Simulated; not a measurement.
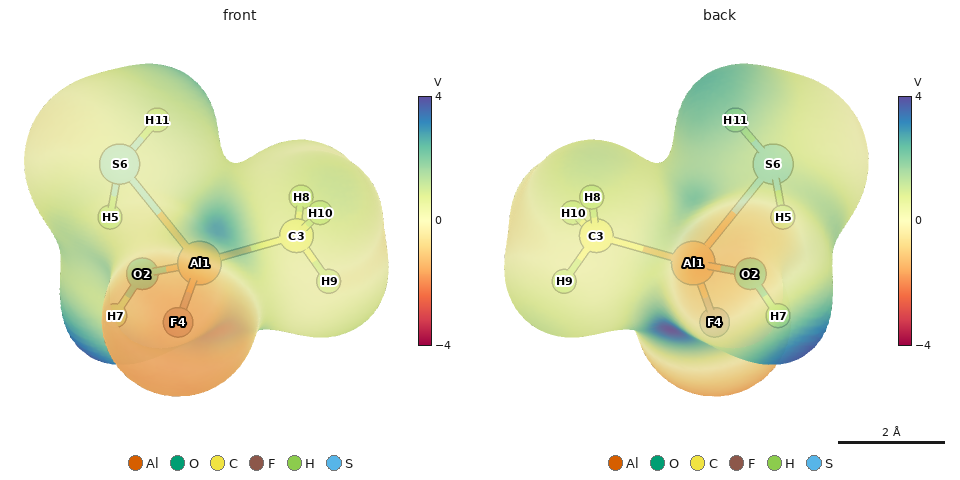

CH6AlFOS. The electrostatic potential painted on the density surface at 0.004 e/bohr³, seen from the front and from behind; the colour scale runs from red (negative) to blue (positive).

A transition-state structure; geometry: PBE0-D4/def2-TZVP.

Method: RKS PBE0-D4/def2-TZVPP.

Input file:

```
crystal:
  periodic: [false, false, false]
  atoms:
    - {symbol: Al, position_ang: [-0.343591, 0.409675, 0.356233]}
    - {symbol: O, position_ang: [1.232322, 1.243677, 0.056613]}
    - {symbol: C, position_ang: [-1.192447, -0.505435, -1.123287]}
    - {symbol: F, position_ang: [-1.224994, 1.285234, 1.459539]}
    - {symbol: H, position_ang: [1.645698, 0.264798, 0.937996]}
    - {symbol: S, position_ang: [1.152787, -0.999715, 1.661911]}
    - {symbol: H, position_ang: [1.372007, 2.157085, 0.317520]}
    - {symbol: H, position_ang: [-0.463505, -1.013737, -1.760639]}
    - {symbol: H, position_ang: [-1.741981, 0.199585, -1.754723]}
    - {symbol: H, position_ang: [-1.909835, -1.252688, -0.773423]}
    - {symbol: H, position_ang: [1.473539, -1.788379, 0.622060]}
basis:
  gaussian: {orbitals: def2-TZVPP}
hamiltonian: {xc: pbe0, dispersion: d4}
output: {orbitals: {seedname: orbitals}}
```

Launched as:

```sh
dft run in.yaml --threads 8 --pin off --events-out ev --progress --plain --max-ram 19148MiB
```

### Describe the electrostatic potential map.

The most negative region (about −1.7 V) lies over F4, the most positive (about +3.7 V) over Al1 and H7.

The PBE0-D4/def2-TZVPP run behind this (11 atoms in its input) took 1.9 s of wall time on 8 threads of Arm Neoverse V1. The host was shared, and the program was a development build.
